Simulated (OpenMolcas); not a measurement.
**Single-point calculation, with input and output: SiNH$_{4}$O (charge −1)**

The run: single-point calculation of SiNH$_{4}$O, charge −1, SMILES N[SiH-]O. Method and program: FNO-MP2/MIDI, RHF (OpenMolcas 26.06).

The geometry comes from this level: GFN2-xTB.

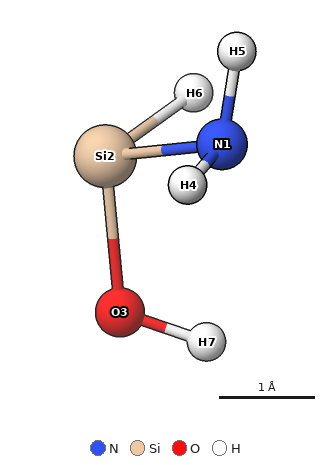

**Figure 1.** The structure (ball-and-stick view, seen at an oblique angle; atoms are numbered from 1 in the order of the input). Bond lengths as drawn: H–N 1.02 Å, H–O 0.96 Å, H–Si 1.55 Å, N–Si 1.83 Å and O–Si 1.70 Å.

Input file
```
* H4NOSi FNO-MP2
&GATEWAY
BasLib=$CurrDir
Coord=struct.xyz
Basis=MIDI
Group=NoSym
&SEWARD
Low
&SCF
Charge=-1
Iterations=68
Core
Fermi=4
NoFermi
PrOrbitals=1 2
&MBPT2
FNOMP2=0.5
DoMP2
Frozen=7
```

File struct.xyz
```
7

N     -0.940250     0.080330    -0.489950
Si     0.408150     0.625000     0.628660
O      1.725490    -0.181570    -0.074880
H     -0.881470     0.565790    -1.381210
H     -1.837290     0.339730    -0.090590
H      0.007340    -0.353090     1.768080
H      1.518040    -1.076200    -0.360110
```

Machine: 1 thread of Arm Neoverse V1, 24 GiB of memory available, shared host.

Launched with:
```bash
export MOLCAS_MEM=1860
pymolcas run.inp > run.log
```

What the program printed
```
--- Start Module: gateway ---

                                              &GATEWAY

                       available to each process: 1.9 GB of memory, 1 thread

 Basis Set     1 Label: N.MIDI
 Basis set is read from library:.
 basistype.tbl is not found

 Basis Set     2 Label: SI.MIDI
 Basis set is read from library:.
 basistype.tbl is not found

 Basis Set     3 Label: O.MIDI
 Basis set is read from library:.
 basistype.tbl is not found

 Basis Set     4 Label: H.MIDI
 Basis set is read from library:.
 basistype.tbl is not found

++    Symmetry information:
      ---------------------

                    Character Table for C1

                             E
                    a        1  x, y, xy, Rz, z, xz, Ry, yz, Rx, I
--

++    Basis set information:
      ----------------------

      Basis set label: N.MIDI.........

      Electronic valence basis set:
      ------------------
      Associated Effective Charge   7.000000 au
      Associated Actual Charge      7.000000 au
      Nuclear Model: Point charge

      Shell  nPrim  nBasis  Cartesian Spherical Contaminant
         s       6       3        X
         p       3       2        X

      Basis set label: SI.MIDI.........

      Electronic valence basis set:
      ------------------
      Associated Effective Charge  14.000000 au
      Associated Actual Charge     14.000000 au
      Nuclear Model: Point charge

      Shell  nPrim  nBasis  Cartesian Spherical Contaminant
         s       9       4        X
         p       6       3        X

      Basis set label: O.MIDI.........

      Electronic valence basis set:
      ------------------
      Associated Effective Charge   8.000000 au
      Associated Actual Charge      8.000000 au
      Nuclear Model: Point charge

      Shell  nPrim  nBasis  Cartesian Spherical Contaminant
         s       6       3        X
         p       3       2        X

      Basis set label: H.MIDI.........

      Electronic valence basis set:
      ------------------
      Associated Effective Charge   1.000000 au
      Associated Actual Charge      1.000000 au
      Nuclear Model: Point charge

      Shell  nPrim  nBasis  Cartesian Spherical Contaminant
         s       3       2        X
--

++    Molecular structure info:
      -------------------------

                    ************************************************
                    **** Cartesian Coordinates / bohr, angstrom ****
                    ************************************************

     Center  Label                x              y              z                     x              y              z
        1      N1              -1.776815       0.151802      -0.925871             -0.940250       0.080330      -0.489950
        2      SI2              0.771292       1.181079       1.187995              0.408150       0.625000       0.628660
        3      O3               3.260704      -0.343118      -0.141503              1.725490      -0.181570      -0.074880
        4      H4              -1.665737       1.069188      -2.610109             -0.881470       0.565790      -1.381210
        5      H5              -3.471975       0.641997      -0.171190             -1.837290       0.339730      -0.090590
        6      H6               0.013871      -0.667243       3.341187              0.007340      -0.353090       1.768080
        7      H7               2.868680      -2.033723      -0.680509              1.518040      -1.076200      -0.360110

                    ***************************************
                    *    InterNuclear Distances / bohr    *
                    ***************************************

               1 N1            2 SI2           3 O3            4 H4            5 H5            6 H6
    1 N1       0.000000
    2 SI2      3.467087        0.000000
    3 O3       5.122184        3.207477        0.000000
    4 H4       1.921091        4.514114        5.688448        0.000000
    5 H5       1.919219        4.488130        6.804432        3.064851        0.000000
    6 H6       4.699487        2.937042        4.772432        6.422943        5.118791        0.000000
    7 H7       5.139781        4.269110        1.817239        5.823431        6.900926        5.117738

               7 H7
    7 H7       0.000000

                    *******************************************
                    *    InterNuclear Distances / angstrom    *
                    *******************************************

               1 N1            2 SI2           3 O3            4 H4            5 H5            6 H6
    1 N1       0.000000
    2 SI2      1.834703        0.000000
    3 O3       2.710543        1.697324        0.000000
    4 H4       1.016598        2.388766        3.010197        0.000000
    5 H5       1.015607        2.375016        3.600750        1.621849        0.000000
    6 H6       2.486861        1.554216        2.525462        3.398875        2.708748        0.000000
    7 H7       2.719855        2.259116        0.961642        3.081627        3.651813        2.708190

               7 H7
    7 H7       0.000000

                    **************************************
                    *    Valence Bond Angles / degree    *
                    **************************************
                          Atom centers                 Phi
                      4 H4       1 N1       5 H5       105.89
--

            Nuclear Potential Energy            108.37637198 au

--- Stop Module: gateway /rc=_RC_ALL_IS_WELL_ ---

--- Start Module: seward ---

                                              &SEWARD

                       available to each process: 1.9 GB of memory, 1 thread

               SEWARD will generate:
                  Multipole Moment integrals up to order  2
                  Kinetic Energy integrals
                  Nuclear Attraction integrals (point charge)
                  One-Electron Hamiltonian integrals
                  Velocity integrals
                  Orbital angular momentum around (  0.7512   0.4626   0.2885 )
                  Velocity quadrupole around (  0.7512   0.4626   0.2885 )
                  Cholesky decomposed two-electron repulsion integrals
                   - CD Threshold:   1.00E-04

                   Integrals are discarded if absolute value <: 1.00E-40
                   Integral cutoff threshold is set to       <: 1.00E-40

            Nuclear Potential Energy            108.37637198 au

      Basis set specifications :
      Symmetry species         a
      Basis functions           39

--- Stop Module: seward /rc=_RC_ALL_IS_WELL_ ---

--- Start Module: scf ---

                                                &SCF

                       available to each process: 1.9 GB of memory, 1 thread

 ###############################################################################
 ###############################################################################
 ###    ERROR: Options FERMi and NOFErmi are mutually exclusive              ###
 ###############################################################################

--- Stop Module: scf /rc=-6 ---

.########################.
.# Non-zero return code #.
.########################.

    Timing: Wall=0.89 User=0.72 System=0.17
```

What the run reported

- outcome: refused by the program
- basis functions: 39

What went wrong

Settings chosen away from the usual ones: solver set to NoFermi (from default); fermi set to 4 (from default); guess set to core (from default). The program refused the input.

Time and hardware: the OpenMolcas run behind this (7 atoms in its input) lasted 1.2 s of wall time on one thread of Arm Neoverse V1. The machine was shared, so the time is rough.
